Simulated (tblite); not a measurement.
**C3H10B2O2: geometry relaxation**

C3H10B2O2, SMILES BCOB(C)OC, computed with GFN2-xTB geometry optimisation, gas phase (tblite 0.8.0).

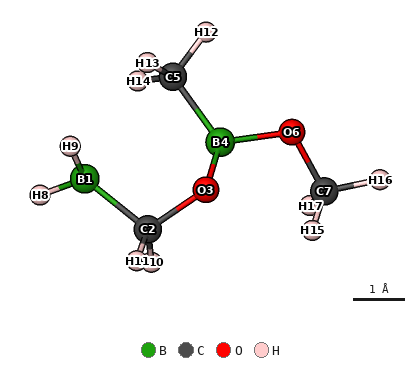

Fig. 1: The starting structure (ball-and-stick view, seen at a tilt; atoms are numbered from 1 in the order of the input).

## Input file
```
{"job": {"kind": "relax", "xc": "GFN2-xTB", "basis": "xTB"}, "charge": 0, "multiplicity": 1}
B     -2.298900     0.081100     0.040300
C     -1.316900    -0.924900    -0.717500
O     -0.174400    -1.085300     0.080800
B      0.544500     0.165800     0.317600
C     -0.108300     1.187000     1.351500
O      2.000400     0.054200     0.350100
C      2.543600    -0.388500    -0.857500
H     -2.970200     0.806100    -0.635900
H     -2.741000    -0.277400     1.080600
H     -1.099700    -0.558500    -1.731200
H     -1.880300    -1.901000    -0.771800
H      0.716900     1.614200     1.982500
H     -0.806700     0.738700     2.067600
H     -0.530200     2.074000     0.813800
H      1.985500    -1.302400    -1.123800
H      3.604900    -0.659600    -0.622900
H      2.523700     0.388500    -1.634000
```

The first line tells a small driver script what to run in tblite; the rest is the geometry in Å.

Run on 1 CPU thread, shared host.

Launched with:
```bash
OMP_NUM_THREADS=1 python <driver script> task.json out
```

## Output
```
step      E/eV     max force
  0    -601.79841    4.020
  1    -602.37883    2.576
  2    -602.75501    1.437
  3    -602.87510    0.801
  4    -602.93306    0.434
  5    -602.95554    0.481
  6    -602.99565    0.357
  7    -603.01242    0.333
  8    -603.03373    0.432
  9    -603.05063    0.457
 10    -603.06581    0.341
 11    -603.07457    0.173
 12    -603.08009    0.170
 13    -603.08523    0.195
 14    -603.09209    0.270
 15    -603.09994    0.283
 16    -603.10807    0.252
 17    -603.11714    0.235
 18    -603.12831    0.323
 19    -603.14207    0.355
 20    -603.15688    0.293
 21    -603.16959    0.242
 22    -603.18036    0.269
 23    -603.19160    0.279
 24    -603.20395    0.282
 25    -603.21473    0.245
 26    -603.22124    0.149
 27    -603.22333    0.103
 28    -603.22487    0.127
 29    -603.22582    0.088
 30    -603.22722    0.060
 31    -603.22789    0.068
 32    -603.22895    0.080
 33    -603.22984    0.098
 34    -603.23107    0.108
 35    -603.23284    0.139
 36    -603.23570    0.193
 37    -603.23926    0.182
 38    -603.24279    0.173
 39    -603.24602    0.128
 40    -603.24908    0.160
 41    -603.25314    0.239
 42    -603.25777    0.286
 43    -603.26173    0.175
 44    -603.26443    0.164
 45    -603.26762    0.127
 46    -603.27066    0.190
 47    -603.27707    0.286
 48    -603.28464    0.292
 49    -603.29193    0.273
 50    -603.28716    0.610
 51    -603.30286    0.194
 52    -603.30808    0.182
 53    -603.32517    0.278
 54    -603.32975    0.183
 55    -603.33799    0.176
 56    -603.34809    0.203
 57    -603.35568    0.235
 58    -603.36395    0.296
 59    -603.37419    0.232
 60    -603.38479    0.268
 61    -603.38901    0.240
 62    -603.39301    0.141
 63    -603.39461    0.147
 64    -603.39591    0.095
 65    -603.39757    0.103
 66    -603.40077    0.117
 67    -603.40235    0.096
 68    -603.40478    0.110
 69    -603.40679    0.149
 70    -603.40851    0.121
 71    -603.41006    0.121
 72    -603.41116    0.068
 73    -603.41195    0.069
 74    -603.41284    0.072
 75    -603.41382    0.080
 76    -603.41507    0.088
 77    -603.41659    0.099
 78    -603.41827    0.104
 79    -603.42009    0.153
 80    -603.42172    0.102
 81    -603.42337    0.099
 82    -603.42472    0.089
 83    -603.42588    0.086
 84    -603.42758    0.105
 85    -603.42959    0.128
 86    -603.43185    0.149
 87    -603.43347    0.173
 88    -603.43582    0.117
 89    -603.43805    0.092
 90    -603.44124    0.124
 91    -603.44348    0.093
 92    -603.44510    0.111
 93    -603.44624    0.073
 94    -603.44720    0.065
 95    -603.44828    0.066
 96    -603.44950    0.090
 97    -603.45058    0.071
 98    -603.45142    0.066
 99    -603.45215    0.056
100    -603.45277    0.037
101    -603.45318    0.041
102    -603.45359    0.040
103    -603.45393    0.042
104    -603.45415    0.078
105    -603.45456    0.035
106    -603.45485    0.035
107    -603.45524    0.040
108    -603.45558    0.038
109    -603.45602    0.043
110    -603.45635    0.034
111    -603.45653    0.024
112    -603.45658    0.040
113    -603.45669    0.038
114    -603.45681    0.030
115    -603.45693    0.022
116    -603.45706    0.032
117    -603.45721    0.036
118    -603.45745    0.041
119    -603.45780    0.042
120    -603.45817    0.053
121    -603.45826    0.075
122    -603.45871    0.037
123    -603.45891    0.032
124    -603.45912    0.029
125    -603.45931    0.035
126    -603.45946    0.030
127    -603.45967    0.033
128    -603.45992    0.043
129    -603.46014    0.046
130    -603.46051    0.052
131    -603.46087    0.047
132    -603.46130    0.037
133    -603.46158    0.032
134    -603.46181    0.032
135    -603.46192    0.020
136    -603.46199    0.036
137    -603.46205    0.024
138    -603.46211    0.022
139    -603.46218    0.023
140    -603.46226    0.029
141    -603.46238    0.037
142    -603.46257    0.047
143    -603.46280    0.043
144    -603.46302    0.032
145    -603.46319    0.026
146    -603.46330    0.020
147    -603.46338    0.026
148    -603.46344    0.027
149    -603.46350    0.028
150    -603.46360    0.030
151    -603.46375    0.037
152    -603.46400    0.045
153    -603.46437    0.050
154    -603.46488    0.050
155    -603.46536    0.044
156    -603.46562    0.039
157    -603.46504    0.092
158    -603.46579    0.020
159    -603.46586    0.020
160    -603.46600    0.029
161    -603.46606    0.019
162    -603.46616    0.019
163    -603.46622    0.019
164    -603.46632    0.020
165    -603.46644    0.018
166    -603.46655    0.025
167    -603.46666    0.030
168    -603.46679    0.031
169    -603.46697    0.035
170    -603.46720    0.030
171    -603.46747    0.032
172    -603.46752    0.076
173    -603.46783    0.047
174    -603.46793    0.027
175    -603.46801    0.009
```

## Trajectory as extended XYZ (Å, eV, eV/Å), 6 of the 176 frames kept, from step=0 to step=175
```
17
Properties=species:S:1:pos:R:3:forces:R:3 step=0 energy=-601.79841
B    -2.2989    0.0811    0.0403   -1.6600  -0.4660  -0.4870
C    -1.3169   -0.9249   -0.7175   -1.8020   0.3620   0.5510
O    -0.1744   -1.0853    0.0808    2.2640   1.6570  -1.1060
B     0.5445    0.1658    0.3176    1.2600  -2.9480   2.4250
C    -0.1083    1.1870    1.3515    0.7710   1.4290  -0.0610
O     2.0004    0.0542    0.3501   -2.8880   1.4030  -0.5290
C     2.5436   -0.3885   -0.8575    1.0300  -1.2480   0.3990
H    -2.9702    0.8061   -0.6359    0.5370  -0.0040   0.4910
H    -2.7410   -0.2774    1.0806    0.3950   0.3680  -0.2280
H    -1.0997   -0.5585   -1.7312    0.3260  -0.4950   0.0480
H    -1.8803   -1.9010   -0.7718    0.7630   0.5670  -0.1390
H     0.7169    1.6142    1.9825   -0.6080  -0.3250  -0.5770
H    -0.8067    0.7387    2.0676    0.0520   0.2350  -0.6510
H    -0.5302    2.0740    0.8138   -0.0730  -0.7340   0.6630
H     1.9855   -1.3024   -1.1238    0.3810   0.2880  -0.5340
H     3.6049   -0.6596   -0.6229   -0.6640   0.1630  -0.3940
H     2.5237    0.3885   -1.6340   -0.0850  -0.2520   0.1310
17
Properties=species:S:1:pos:R:3:forces:R:3 step=35 energy=-603.23284
B    -2.4930    0.0136    0.0826    0.0330  -0.0310   0.0270
C    -1.4510   -0.7709   -0.8320   -0.0220  -0.0030  -0.0130
O    -0.0589   -0.5568   -0.6264    0.0280  -0.0160  -0.0100
B     0.5827    0.2275    0.2652   -0.0120   0.0380   0.0060
C    -0.0735    1.1722    1.3764   -0.0210   0.0220  -0.0300
O     1.9389    0.2352    0.2063   -0.0110   0.0920   0.1030
C     2.6761   -0.5102   -0.7336   -0.0070   0.0160   0.0370
H    -3.2186    0.7922   -0.3991    0.0260   0.0050   0.0110
H    -2.6229   -0.2926    1.1993   -0.0090   0.0100   0.0230
H    -1.6201   -0.5938   -1.9013    0.0450   0.0370  -0.0190
H    -1.5968   -1.8500   -0.6702   -0.0930  -0.0390  -0.0240
H     0.6960    1.7181    1.9159   -0.0310   0.0010  -0.0410
H    -0.6519    0.6110    2.1045    0.0540   0.0110   0.0010
H    -0.7443    1.9001    0.9199   -0.0190  -0.0440   0.0220
H     2.1610   -1.4359   -0.9848    0.0010  -0.0780  -0.0500
H     3.6479   -0.7258   -0.2920    0.0600  -0.0460   0.0360
H     2.8213    0.0782   -1.6408   -0.0240   0.0250  -0.0780
17
Properties=species:S:1:pos:R:3:forces:R:3 step=70 energy=-603.40851
B    -2.3077    0.0231    0.3321   -0.0090   0.0010  -0.0100
C    -1.4600   -0.5288   -0.9112    0.0180  -0.0230   0.0310
O    -0.0488   -0.6246   -0.6930    0.0690   0.0250   0.0150
B     0.5930    0.1629    0.1956    0.0040   0.0000  -0.0660
C    -0.2032    1.1507    1.1758    0.1120   0.0320  -0.0330
O     1.9476    0.1409    0.2698   -0.0740   0.0280  -0.0030
C     2.7486   -0.6412   -0.5910   -0.0040  -0.0150   0.0040
H    -3.1458    0.8152    0.1191   -0.0530   0.0010  -0.0070
H    -2.3909   -0.6491    1.2873   -0.0070  -0.0590  -0.0030
H    -1.5835    0.0571   -1.8290   -0.0280   0.0730   0.0060
H    -1.7928   -1.5446   -1.1497   -0.0080  -0.0810  -0.0360
H     0.0884    2.1917    1.0486   -0.0050  -0.0430   0.0280
H    -0.0660    0.8794    2.2188   -0.0090   0.0490  -0.0030
H    -1.2857    1.0898    0.9555    0.0700   0.0270   0.0130
H     2.2896   -1.6132   -0.7793    0.0200  -0.0100   0.0240
H     3.7208   -0.7648   -0.1103   -0.0460  -0.0330   0.0130
H     2.8894   -0.1325   -1.5491   -0.0500   0.0310   0.0270
17
Properties=species:S:1:pos:R:3:forces:R:3 step=105 energy=-603.45456
B    -2.3488   -0.4030    0.3326   -0.0070   0.0180  -0.0020
C    -1.4643   -0.3151   -0.9726   -0.0100   0.0110   0.0050
O    -0.0609   -0.4655   -0.7665   -0.0150  -0.0220   0.0090
B     0.5887    0.2666    0.1735   -0.0070   0.0280  -0.0200
C    -0.1334    1.3632    1.0879    0.0080   0.0230  -0.0090
O     1.9219    0.0912    0.3317   -0.0150   0.0050  -0.0010
C     2.6579   -0.8105   -0.4655    0.0080   0.0080   0.0120
H    -3.3816    0.1446    0.3623    0.0160  -0.0250  -0.0040
H    -2.0319   -1.1335    1.1863    0.0020   0.0090   0.0130
H    -1.6238    0.6081   -1.5438    0.0030   0.0060  -0.0070
H    -1.7565   -1.1393   -1.6398    0.0080   0.0040  -0.0040
H    -0.0974    2.3399    0.6070    0.0040  -0.0150   0.0220
H     0.3403    1.4574    2.0597    0.0000   0.0030  -0.0020
H    -1.1886    1.1216    1.2415   -0.0020  -0.0340  -0.0070
H     2.1341   -1.7634   -0.5682    0.0020   0.0250  -0.0060
H     3.6196   -0.9637    0.0249    0.0130  -0.0140  -0.0080
H     2.8178   -0.3867   -1.4608   -0.0040  -0.0290   0.0100
17
Properties=species:S:1:pos:R:3:forces:R:3 step=140 energy=-603.46226
B    -2.4113   -0.7025    0.2336   -0.0230   0.0170  -0.0070
C    -1.4762   -0.2314   -0.9356   -0.0050  -0.0080   0.0060
O    -0.0764   -0.3594   -0.7312    0.0020  -0.0080  -0.0130
B     0.6138    0.3635    0.1875    0.0010  -0.0060  -0.0020
C    -0.0137    1.5226    1.0913   -0.0110  -0.0070   0.0130
O     1.9361    0.1018    0.3326    0.0100   0.0050   0.0020
C     2.5823   -0.8888   -0.4350    0.0060   0.0020   0.0010
H    -3.5588   -0.5148    0.1260    0.0050  -0.0070   0.0000
H    -1.9748   -1.2554    1.1634   -0.0020   0.0020  -0.0070
H    -1.7026    0.8012   -1.2373    0.0050   0.0160   0.0070
H    -1.6980   -0.8408   -1.8248   -0.0060  -0.0090   0.0050
H    -0.0335    2.4623    0.5422   -0.0040   0.0010   0.0100
H     0.5725    1.6832    1.9905    0.0050   0.0080  -0.0240
H    -1.0377    1.2979    1.3841    0.0060  -0.0020   0.0090
H     1.9790   -1.7972   -0.4870    0.0010  -0.0110   0.0030
H     3.5395   -1.1026    0.0418    0.0020   0.0050   0.0060
H     2.7529   -0.5275   -1.4522    0.0080   0.0030  -0.0080
17
Properties=species:S:1:pos:R:3:forces:R:3 step=175 energy=-603.46801
B    -2.4415   -0.7410    0.1839   -0.0030  -0.0030  -0.0030
C    -1.4800   -0.1919   -0.9277    0.0020   0.0020  -0.0050
O    -0.0841   -0.3565   -0.7207    0.0040   0.0000  -0.0030
B     0.6217    0.3653    0.1872   -0.0030  -0.0030   0.0030
C     0.0038    1.5319    1.0884    0.0010   0.0040  -0.0010
O     1.9418    0.0960    0.3343   -0.0030  -0.0010  -0.0020
C     2.5902   -0.9103   -0.4104   -0.0020  -0.0020   0.0020
H    -3.5879   -0.5687    0.0458    0.0050  -0.0020  -0.0010
H    -2.0264   -1.3287    1.1019    0.0020   0.0060   0.0010
H    -1.6911    0.8687   -1.1303   -0.0020  -0.0040  -0.0030
H    -1.6989   -0.7114   -1.8728   -0.0040   0.0020   0.0080
H    -0.2977    2.3805    0.4764   -0.0010  -0.0080   0.0040
H     0.7251    1.8892    1.8154    0.0030   0.0010   0.0020
H    -0.8822    1.1938    1.6223    0.0020   0.0010  -0.0050
H     1.9871   -1.8198   -0.4479   -0.0020   0.0000   0.0020
H     3.5436   -1.1148    0.0782    0.0020  -0.0020  -0.0040
H     2.7693   -0.5703   -1.4338   -0.0010   0.0060   0.0040
```

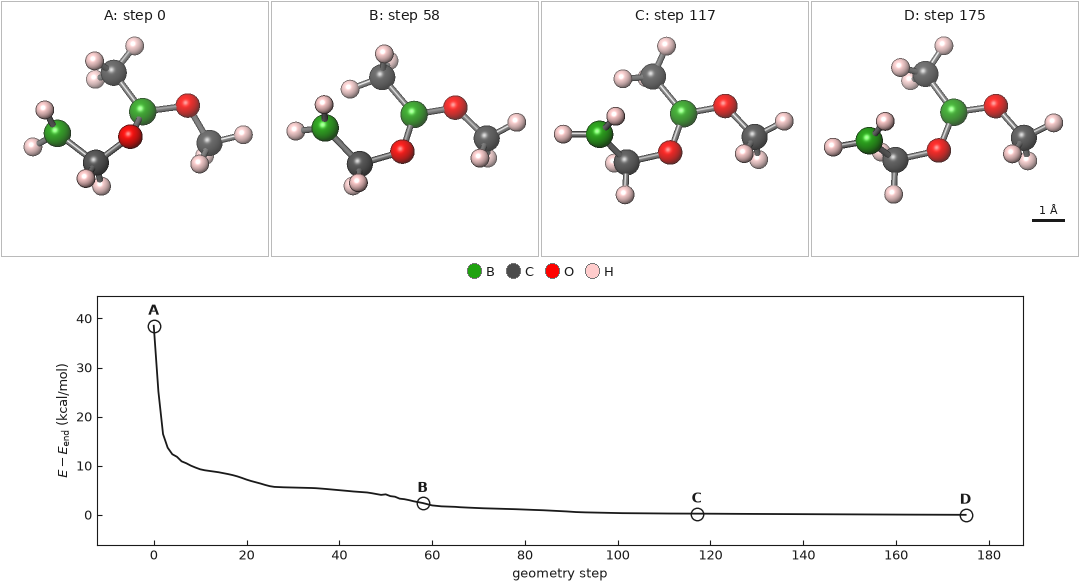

Fig. 2: Frames of the relaxation (ball-and-stick view, seen at a tilt) above the curves, on which the letters mark them (steps are counted from 0).

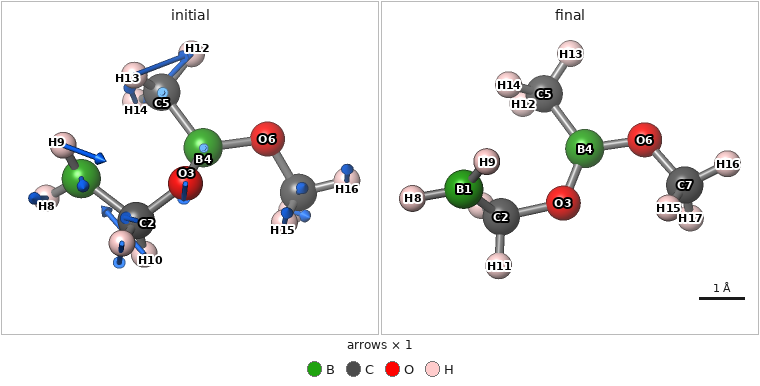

Fig. 3: Before (left) and after (right) the relaxation, at one scale (ball-and-stick view, seen at a tilt). The blue arrows give the displacements, at true length. H13 moves most after the best rigid fit: 1.87 Å. By element the largest moves are H 1.87 Å, O 1.13 Å, B 0.86 Å, C 0.82 Å. Distances before and after: B4–O6 1.461 → 1.355 Å, C5–H12 1.123 → 1.089 Å, B1–H8 1.197 → 1.167 Å, B1–C2 1.597 → 1.569 Å. Among the angles that change: C2–O3–B4 113.2° → 123.1°, B1–C2–O3 107.6° → 117.3°, B4–O6–C7 113.1° → 122.2°. The energy falls by 38.5 kcal/mol in 175 geometry steps. The largest force component goes from 2.9 to 0.008 eV/Å. (Atoms are counted from 1 in the order of the input.)

## Key numbers

```json
{"quantity": "outcome", "value": "converged"}
{"quantity": "total energy", "value": "−603.4680 eV"}
{"quantity": "wall time", "value": "1.6 s"}
{"quantity": "peak memory", "value": "0.18 GiB"}
```

Hardware: one thread of Arm Neoverse N1. The machine was shared with other jobs.
